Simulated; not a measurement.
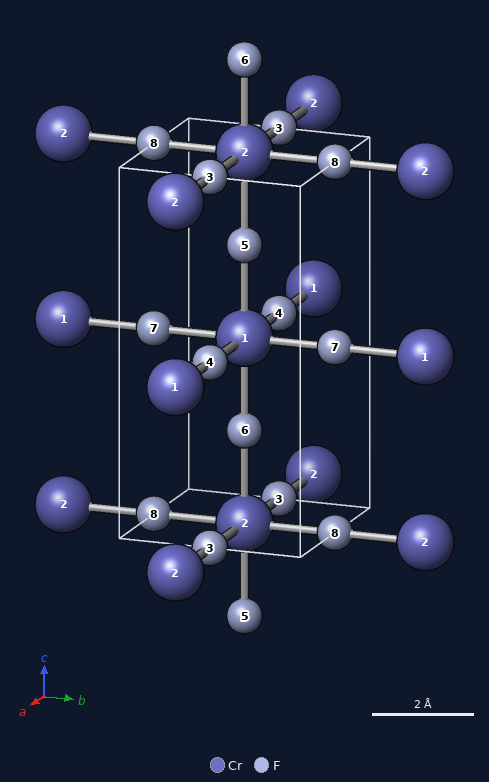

*The structure (ball-and-stick view of the cell of the calculation, seen slightly off an axis; bonded neighbours outside the cell are drawn too; atoms are numbered from 1 in the order of the input).*

Near neighbours in the crystal (not all of them lie inside the picture): Cr has 6 F at 1.91 to 1.92 Å; F has 2 Cr at 1.91 to 1.92 Å.

# Single-point calculation of CrF₃

- system: CrF₃ (8 atoms in the cell)
- method: DFT PBE, scalar-relativistic, plane waves, PAW, spin-polarised

The structure was made by swapping elements on the sites of another compound; it need not be a known phase. It belongs to a series of runs on one base structure; here: the structure that the rattled ReO3 type (Pm-3m, No. 221) fell into. Figures and captions count atoms from 1; the log counts them from 0 in places.

## The input
```yaml
crystal:
  lattice:
    - [3.8451787162, 0.0, 0.0]
    - [0.0, 3.8451787162, 0.0]
    - [0.0, 0.0, 7.6507380857]
  atoms:
    - { symbol: Cr, position: [0.5, 0.5, 0.5], spin: 2.57 }
    - { symbol: Cr, position: [0.5, 0.5, 0.0], spin: -2.57 }
    - { symbol: F, position: [0.0, 0.5, 0.0] }
    - { symbol: F, position: [0.0, 0.5, 0.5] }
    - { symbol: F, position: [0.5, 0.5, 0.7499962677] }
    - { symbol: F, position: [0.5, 0.5, 0.2500037323] }
    - { symbol: F, position: [0.5, 0.0, 0.5] }
    - { symbol: F, position: [0.5, 0.0, 0.0] }
basis:
  ecutwfc: 420
kpoints:
  mp_grid: { grid: [6, 6, 4] }
hamiltonian:
  xc: pbe
scf:
  occupations: { method: gaussian, width: 0.1 }
  lower_state_search: "off"
output:
  forces: true
  stress: true
  eigenvalues: true
  populations: true
magnetization:
  spin_polarized: true
```

Hardware: 1 thread of Arm Neoverse V1, 112 GiB of memory available, shared host.

Launched with:
```bash
dft run input.yaml --threads 1 --pin off --max-ram 2560MiB --backend cpu --events-out ev --progress --plain --runs-dir out
```

## Log
```
Engine: dft, aarch64-unknown-linux-gnu
Pseudopotentials: kind: paw
Pseudopotential: Cr, paw, valence charge 14, recommended cutoff 420 eV (normal), Cr.paw
Pseudopotential: F, paw, valence charge 7, recommended cutoff 420 eV (normal), F.paw
Functional definition: PBE
  parameter kappa = 0.804
  parameter beta = 0.06672455060314922
  exchange = pbe_x(kappa = kappa, mu = beta*pi^2/3)
  correlation = pbe_c(beta = beta)
Crystal: 8 atoms, lattice volume = 113.119 Å³
Basis set: ecut = 420 eV, 2249 PW (Γ), exchange–correlation on 54×54×108 points (8 copies of the dense FFT grid, shifted against one another)
Bands: 46, of which v1, the nominal top of the filled ones, is band 35 counted from 1 (34 counted from 0)
Symmetry: 16 space group operations
Space group: P4/mmm (ITA 123), of the structure as read, at distance tolerance 4.8e-5 Å
k-points: 30 of 144
Non-local potential: Cr, projectors of the file, l = 0: 3, l = 1: 2, l = 2: 3, l = 3: 1
Non-local potential: F, projectors of the file, l = 0: 2, l = 1: 2, l = 2: 1
PAW form: soft (Blöchl's): semilocal exchange-correlation on the pseudo side does not see the compensation charge
PAW one-centre angular grid: Cr, 590 points (default); XC on 64 Gauss nodes
PAW one-centre angular grid: F, 110 points (default); XC on 64 Gauss nodes
Initial density: superposition of atomic densities (chi_scale 0.1, normalization cell, long waves kept (reshape's long-wave potential 0.04 eV rms))
Starting moments: Σ|m| = 5.14 μB on 2 of 8 sites
Initial wavefunctions: pseudopotential atomic-orbital guess
Functional: x = pbe(κ = 0.804, μ = 0.2195149727645171), c = pbe(β = 0.06672455060314922)
WARN: the translation (0, 0, 0.5) carries every atom to within crystal.symmetry.tolerance of an atom of its element with the starting moment reversed, but both spin channels are solved: site 4 translated lies 7.46e-6 (fractional; 5.71e-5 Å) from site 5 (counted from 0 in this solve's list of atoms, which can differ from the deck's where the deck declares a space group, asks for a supercell or sets defects), and one channel is solved only where every such distance is under 5.68e-14 (fractional). A two-channel solve makes about twice the Hamiltonian applications of a one-channel solve. Where the deck types every atom, coordinates typed digit for digit as the partner's plus the translation, between 0 and 1 (0.2553 and 0.7553), lie under that distance; relaxed ones, or ones converted from Cartesian, may not. crystal.symmetry.spin_inversion_symmetry: false solves both channels without this notice (see the input reference for what else it changes)
SCF iter   1: F=—  HF=-11612.112794 eV  |F-HF|=—  |Δ(HF+E_count)|=         —  Δρ=8.75e-2 (↑8.75e-2 ↓8.75e-2)  dr2=3.00e1  dr2_m=3.56e-1  M=-0.000 μB ∫|m|=5.774 μB  β_m=1.00  ethr=3.10e-3  ⟨swp⟩=6.1  Hψ=10384  notcnv=0  defer=10
preconditioner: auto → none  [metal: Δε(μ)=0.004 eV  Ē_g=11.977 eV  σ=0.100 eV  W_gap=0.02  n_scr=38 (ndim 8)  ℏωp=25.7 eV  f_vac=0.234  D(μ)=7.14/eV (n_scr^D=76)  sad-step TF]
SCF iter   2: F=—  HF=-11608.835550 eV  |F-HF|=—  |Δ(HF+E_count)|=    3.28e0  Δρ=2.67e-2 (↑2.67e-2 ↓2.67e-2)  dr2=7.28e-1  dr2_m=2.99e-1  M=0.000 μB ∫|m|=6.007 μB  β_m=1.00  ethr=3.10e-3  ⟨swp⟩=3.0  Hψ=6174  notcnv=0  defer=212
preconditioner: auto → Resta (q_TF=auto, 2.519 Å⁻¹)  ε∞=4.6  [insulator: Δε(μ)=0.131 eV  Ē_g=13.462 eV  σ=0.100 eV  W_gap=0.62  n_scr=38 (ndim 8)  ℏωp=25.7 eV  f_vac=0.235  D(μ)=1.18/eV (n_scr^D=2)  ε∞_Penn≈4.6]
spin=Collinear: Resta preconditioning applied to the charge; magnetization (m = ρ↑ − ρ↓) channel mixes plain (no charge-response kernel on spin).
SCF iter   3: F=—  HF=-11609.235585 eV  |F-HF|=—  |Δ(HF+E_count)|=   4.00e-1  Δρ=1.50e-2 (↑1.50e-2 ↓1.50e-2)  dr2=3.65e-1  dr2_m=1.31e-2  M=-0.000 μB ∫|m|=6.040 μB  β_m=1.00  ethr=1.04e-3  ⟨swp⟩=2.9  Hψ=5574  notcnv=0  defer=212
SCF iter   4: F=—  HF=-11609.708377 eV  |F-HF|=—  |Δ(HF+E_count)|=   4.73e-1  Δρ=5.06e-3 (↑5.06e-3 ↓5.06e-3)  dr2=5.73e-2  dr2_m=4.44e-4  M=0.000 μB ∫|m|=6.039 μB  β_m=0.30  ethr=5.21e-4  ⟨swp⟩=2.1  Hψ=5562  notcnv=0  defer=206
Mixer restart at iter 4: flushing history
spin-set hold released at iteration 4 (site moments contracting): the magnetisation degrees of freedom join the quasi-Newton model from the next iteration; the mixer history was flushed
SCF iter   5: F=—  HF=-11609.817791 eV  |F-HF|=—  |Δ(HF+E_count)|=   1.09e-1  Δρ=3.15e-3 (↑3.15e-3 ↓3.15e-3)  dr2=2.93e-2  dr2_m=4.34e-4  M=-0.000 μB ∫|m|=6.034 μB  β_m=0.62  ethr=8.19e-5  ⟨swp⟩=2.3  Hψ=3534  notcnv=0  defer=206
SCF iter   6: F=—  HF=-11609.946045 eV  |F-HF|=—  |Δ(HF+E_count)|=   1.28e-1  Δρ=2.83e-3 (↑2.83e-3 ↓2.81e-3)  dr2=2.44e-2  dr2_m=2.39e-4  M=0.000 μB ∫|m|=6.023 μB  β_m=0.55  ethr=4.18e-5  ⟨swp⟩=2.0  Hψ=5048  notcnv=0  defer=206
SCF iter   7: F=—  HF=-11609.944362 eV  |F-HF|=—  |Δ(HF+E_count)|=   1.68e-3  Δρ=4.45e-4 (↑4.45e-4 ↓4.40e-4)  dr2=1.74e-3  dr2_m=3.44e-5  M=0.000 μB ∫|m|=6.019 μB  β_m=0.78  ethr=3.49e-5  ⟨swp⟩=2.9  Hψ=5542  notcnv=0  defer=206
SCF iter   8: F=—  HF=-11609.946470 eV  |F-HF|=—  |Δ(HF+E_count)|=   2.11e-3  Δρ=1.99e-4 (↑1.97e-4 ↓1.99e-4)  dr2=3.15e-4  dr2_m=2.70e-6  M=0.000 μB ∫|m|=6.018 μB  β_m=0.80  ethr=2.49e-6  ⟨swp⟩=2.0  Hψ=3256  notcnv=0  defer=206
SCF iter   9: F=—  HF=-11609.946602 eV  |F-HF|=—  |Δ(HF+E_count)|=   1.33e-4  Δρ=8.01e-5 (↑8.01e-5 ↓7.79e-5)  dr2=1.75e-5  dr2_m=1.28e-6  M=-0.000 μB ∫|m|=6.018 μB  β_m=0.84  ethr=4.51e-7  ⟨swp⟩=2.0  Hψ=3715  notcnv=0  defer=206
SCF iter  10: F=—  HF=-11609.944888 eV  |F-HF|=—  |Δ(HF+E_count)|=   1.71e-3  Δρ=5.90e-5 (↑5.90e-5 ↓5.61e-5)  dr2=7.07e-6  dr2_m=2.96e-7  M=0.000 μB ∫|m|=6.017 μB  β_m=0.79  ethr=2.49e-8  ⟨swp⟩=2.0  Hψ=4660  notcnv=0  defer=206
SCF iter  11: F=—  HF=-11609.944887 eV  |F-HF|=—  |Δ(HF+E_count)|=   6.61e-7  Δρ=3.14e-5 (↑2.90e-5 ↓3.14e-5)  dr2=2.26e-6  dr2_m=6.54e-8  M=-0.000 μB ∫|m|=6.017 μB  β_m=0.74  ethr=1.01e-8  ⟨swp⟩=2.0  Hψ=4480  notcnv=0  defer=206
SCF iter  12: F=—  HF=-11609.944887 eV  |F-HF|=—  |Δ(HF+E_count)|=   3.36e-7  Δρ=7.32e-6 (↑6.93e-6 ↓7.32e-6)  dr2=1.21e-7  dr2_m=6.60e-9  M=-0.000 μB ∫|m|=6.017 μB  β_m=0.80  ethr=3.23e-9  ⟨swp⟩=2.0  Hψ=3891  notcnv=0  defer=206
SCF iter  13: F=-11609.944887 eV  HF=-11609.944887 eV  |F-HF|=2.34e-8  |Δ(HF+E_count)|=   2.32e-8  Δρ=3.33e-6 (↑3.33e-6 ↓2.94e-6)  dr2=2.43e-8  dr2_m=8.22e-10  M=-0.000 μB ∫|m|=6.017 μB  ethr=1.43e-10  ⟨swp⟩=11.0  Hψ=10467  notcnv=0
SCF 1 converged in 13 iterations: F = -11609.944887 eV  dr2 = 2.43e-8
  greatest PAW one-centre occupation: 1.000 electrons in one spin orbital (limit 2), on the Cr atom at site 0 (counted from 0), in its partial waves of l = 0
```

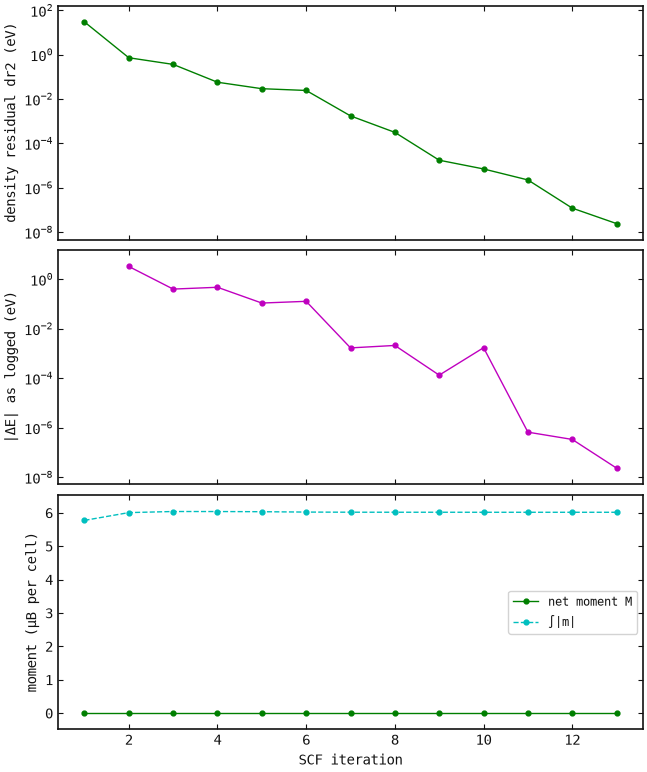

*Convergence of the self-consistent field: density residual dr2, size of the energy change and magnetic moment against the SCF iteration.*

The residual falls at every step. The net moment stays at 0.0 μB per cell.

```
SCF converged after 13 iterations
Magnetization: -0.0000 μB (35.0000 up, 35.0000 down)
Absolute magnetization: 6.0232 μB (∫|ρ↑−ρ↓|, with the PAW one-centre terms)
Spin contamination: 2.9682 ħ² per cell (⟨S²⟩ above its minimum at these occupations)
Per-site moments (μB) at R_I (Å): [(2.3402350837578147, 0.7889705862122876), (-2.340289797175108, 0.788994143963337), (-0.04496311866177607, 0.79306811021625), (0.04496134329892593, 0.79306811021625), (6.278943588083758e-6, 0.788970586212288), (6.27894358706966e-6, 0.7889705862122876), (0.04496134329892612, 0.79306811021625), (-0.04496311866177599, 0.79306811021625)]
Free energy (F): -11609.944887 eV
Harris-Foulkes:  -11609.944887 eV  (|F-HF|=2.34e-8)
Internal energy: -11609.944832 eV  (E = F + TS)
E sigma→0 (E₀):  -11609.944859 eV
Entropy (-TS):   -0.000055 eV (-0.007 meV/atom)
Fermi energy:    3.794508 eV
--- Per-component energies (eV) ---
  E_band       = -1017.123564
  E_kinetic    = 1909.520954
  E_local      = -8846.848808  (includes V_loc(G=0)·N_el)
  E_nonlocal   = 601.275892
  E_hartree    = 3574.789346
  E_xc         = -751.047043
  E_vxc        = -960.256925  (∫ρ·V_xc dr)
  E_paw        = -3592.919025  (= ΣΔE_a)
  E_vpaw       = -870.415832  (= ΣTr[D̂ρ^β])
  E_aug_tail   = 0.014042  (compensation charges beyond the density's cutoff)
  E_ewald      = -4504.730190
  E_smearing   = -0.000055  (= −TS)
  E_closure    = -0.000000  (closes the sum)
  Σ components = -11609.944887   (vs F -11609.944887, Δ=0.00e0)
--- Forces (eV/Å), atoms counted from 1 ---
  atom   1  Cr     0.00000000    -0.00000000    -0.00000000
  atom   2  Cr     0.00000000    -0.00000000    -0.00000000
  atom   3  F     -0.00000000     0.00000000     0.00000000
  atom   4  F      0.00000000     0.00000000     0.00000000
  atom   5  F     -0.00000000     0.00000000     0.00077111
  atom   6  F      0.00000000     0.00000000    -0.00077111
  atom   7  F      0.00000000    -0.00000000    -0.00000000
  atom   8  F      0.00000000    -0.00000000    -0.00000000
  max |Σ_I F_I| component: 1.08e-19 eV/Å
--- Stress (GPa, compression-positive) ---
        0.030106       0.000000      -0.000000
        0.000000       0.030106      -0.000000
       -0.000000      -0.000000      -0.013118
  P = ⅓ Tr σ = 0.0157 GPa (0.157 kbar)
--- Band table (eV; the first three rows and the last of 60) ---
  k-point 0 ↑: bands = ["-69.8079", "-66.8275", "-41.1420", "-41.1281", "-41.1281", "-38.2458", "-38.2188", "-38.2188", "-20.1927", "-19.9136", "-19.5761", "-19.5369", "-19.5340", "-19.4525", "-3.6634", "-2.3385", "-2.2928", "-2.2928", "-2.0017", "-2.0017", "-1.1205", "-1.1205", "-0.9680", "-0.2775", "-0.2002", "-0.2002", "-0.1459", "-0.1459", "-0.1178", "-0.0710", "-0.0353", "-0.0353", "2.0283", "2.5499", "2.5499", "3.9958", "4.5279", "5.3566", "5.5699", "5.8212", "5.8212", "6.6794", "8.7436", "11.6557", "12.4240", "16.4078"]
  k-point 1 ↑: bands = ["-69.8079", "-66.8275", "-41.1420", "-41.1281", "-41.1281", "-38.2459", "-38.2188", "-38.2188", "-20.1545", "-19.9495", "-19.5728", "-19.5421", "-19.5368", "-19.4526", "-3.4744", "-2.5281", "-2.2669", "-2.2669", "-2.0615", "-2.0615", "-0.9893", "-0.9893", "-0.8899", "-0.3298", "-0.3298", "-0.3105", "-0.2627", "-0.1475", "-0.1475", "-0.0875", "-0.0356", "-0.0356", "2.0283", "2.6083", "2.6083", "3.9959", "4.7635", "5.3565", "5.5699", "5.7938", "5.7938", "6.5812", "8.9913", "10.7389", "13.4386", "16.0628"]
  k-point 2 ↑: bands = ["-69.8079", "-66.8275", "-41.1419", "-41.1281", "-41.1281", "-38.2459", "-38.2188", "-38.2188", "-20.0881", "-20.0138", "-19.5668", "-19.5527", "-19.5367", "-19.4528", "-3.0619", "-2.9435", "-2.2178", "-2.2178", "-2.1400", "-2.1400", "-0.7755", "-0.7755", "-0.7018", "-0.6025", "-0.5471", "-0.5471", "-0.2448", "-0.1475", "-0.1475", "-0.1067", "-0.0358", "-0.0358", "2.0283", "2.6656", "2.6656", "3.9959", "5.0157", "5.3565", "5.5699", "5.7658", "5.7658", "6.4575", "9.6208", "9.7872", "14.6834", "14.9325"]
  k-point 29 ↓: bands = ["-69.8075", "-66.8262", "-41.1470", "-41.1470", "-41.1410", "-38.2465", "-38.2465", "-38.2440", "-19.6801", "-19.6722", "-19.4516", "-19.4516", "-19.3431", "-19.3431", "-3.8947", "-3.6847", "-3.4477", "-3.1412", "-2.8903", "-2.7055", "-2.5077", "-2.0818", "-2.0818", "-2.0261", "-1.6929", "-1.6929", "0.1426", "0.1426", "0.2248", "0.2248", "0.4947", "0.6409", "3.3556", "3.3556", "3.5931", "6.0773", "6.4502", "6.4502", "6.7480", "7.1079", "7.4079", "8.3768", "13.1475", "13.1742", "14.5722", "14.5722"]
--- Löwdin populations: 8 sites ---
  site symbol       q [e]    m [muB]
     0     Cr     12.4036     2.6694
     1     Cr     12.4036    -2.6694
     2      F      7.4785    -0.0666
     3      F      7.4785     0.0666
     4      F      7.4651     0.0000
     5      F      7.4651     0.0000
     6      F      7.4785     0.0666
     7      F      7.4785    -0.0666
  spilling = 0.004978 (of n_electrons = 70.000000)
```

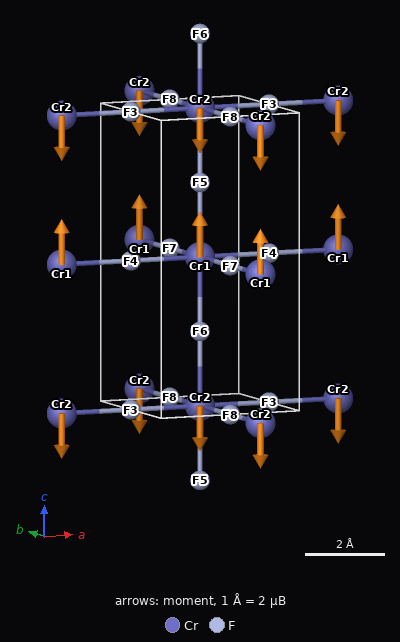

*Magnetic moments of the sites as orange arrows (ball-and-stick view of the cell of the calculation, seen slightly off an axis; bonded neighbours outside the cell are drawn too; atoms are numbered from 1 in the order of the input); small moments hardly show. The run is collinear, so the axis drawn is arbitrary.*

Site moments: Cr2 (−2.34 μB); Cr1 (2.34 μB). They are counted near the atoms and needn't add up to the moment of the cell.

## Summary

```tsv
quantity	value
outcome	converged
space group (tolerance 0.01 Å)	P4/mmm (123)
electrons treated	70
free energy	−11609.9449 eV
Fermi energy	3.795 eV
gap on the k-point mesh	0.40 eV
net moment of the cell	0.00 μB
integrated absolute moment	6.02 μB
pressure	0.02 GPa
largest force (length of the vector)	0.001 eV/Å
wall time	36 s
peak memory	0.5 GiB
```

## Remarks

Semilocal DFT without U tends to delocalise the d electrons of such compounds and to underestimate the gap.
